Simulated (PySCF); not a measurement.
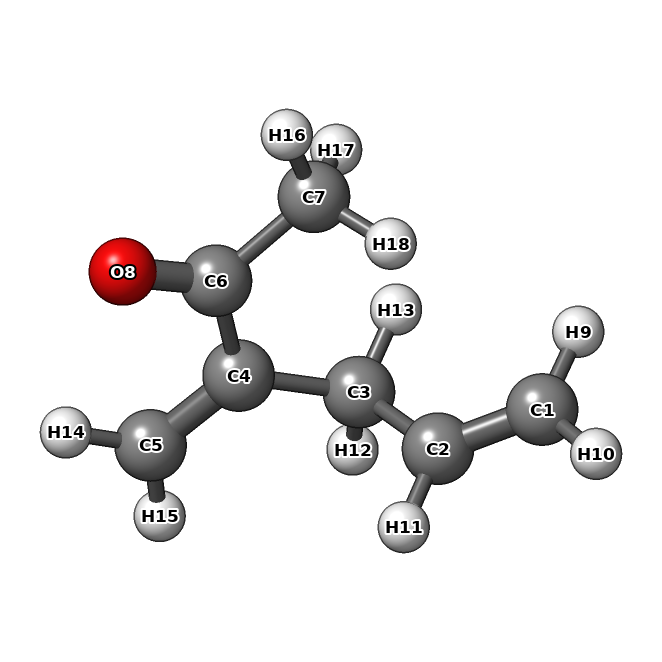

The thickness of each stick grows with its Mayer bond order. Computed geometry: GFN2-xTB optimisation. No frequency run is at hand to confirm it as a minimum. Method: PBE0/pcSseg-1 (PySCF 2.14.0).

List the Mayer bond orders of C1–C2, C2–C3, C3–C4, C4–C5, C4–C6, C6–C7, C6–O8 (bonds between heavy atoms, one of each equivalent set).

| bond | Mayer order | length (Å) |
| --- | --- | --- |
| C1–C2 | 1.98 | 1.320 |
| C2–C3 | 1.01 | 1.502 |
| C3–C4 | 1.03 | 1.506 |
| C4–C5 | 1.96 | 1.332 |
| C4–C6 | 0.92 | 1.492 |
| C6–C7 | 1.04 | 1.507 |
| C6–O8 | 2.01 | 1.211 |

The PBE0/pcSseg-1 NMR shielding run behind this (18 atoms in its input) took 52 s of wall time on one thread (processor not recorded).
